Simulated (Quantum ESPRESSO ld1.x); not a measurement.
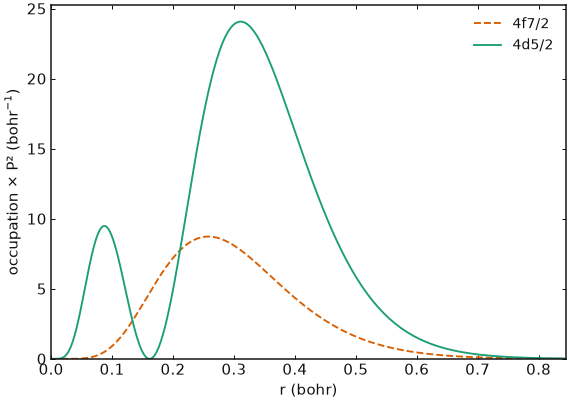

The neptunium ion Np⁴³⁺; electrons: [Kr] 4d10 4f4 (open shells shared over both j by 2j + 1). Theory: Dirac Kohn-Sham, PW91, spin-unpolarised, spherical densities, point nucleus (computed with Quantum ESPRESSO ld1.x 7.5).

The plot shows the radial probability densities P² (large components) of 4d5/2 and 4f7/2, each times its occupation.

Q: Describe it and give its main numbers.

Answer: 4f7/2: outer maximum at 0.258 bohr, ⟨r⟩ = 0.302 bohr, 0 nodes, eigenvalue −2024 eV; 4d5/2: outer maximum at 0.312 bohr, ⟨r⟩ = 0.325 bohr, 1 node, eigenvalue −2349 eV.

The run behind this needed 1.2 s of wall time on one thread (processor not recorded).
